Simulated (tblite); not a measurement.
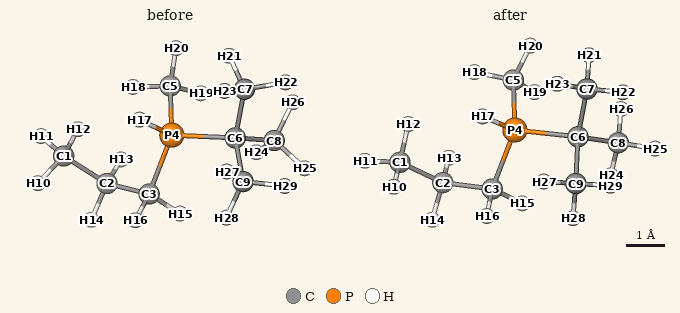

The structure of C8H20P (charge +1) before (left) and after (right) a relaxation, at one scale.

Style: ball-and-stick. Shown at a tilt.

Computed with GFN2-xTB geometry optimisation, gas phase in tblite 0.8.0. 

Q: What changed between the two?

A: H11 moves most after the best rigid fit: 0.86 Å. By element the largest moves are H 0.86 Å, C 0.26 Å, P 0.20 Å. Near-neighbour distances that change, for instance: P4–C6 1.806 → 1.854 Å, P4–H17 1.414 → 1.380 Å, C3–H16 1.125 → 1.094 Å, C6–C8 1.497 → 1.526 Å. Bond angles that change, for instance: P4–C6–C9 113.0° → 107.4°, C5–P4–C6 108.2° → 112.6°, P4–C3–H16 111.9° → 107.6°. Among other motions, groups turn about C6–C8 by about 45°, C1–C2 by about 25°, C6–C9 by about 25°. The energy falls by 18.5 kcal/mol in 125 geometry steps.

Timing: the GFN2-xTB geometry optimisation behind this (29 atoms in its input) took 1.1 s of wall time on one thread of Arm Neoverse V2, with a peak memory of 0.18 GiB. The host was shared, so the time is rough.
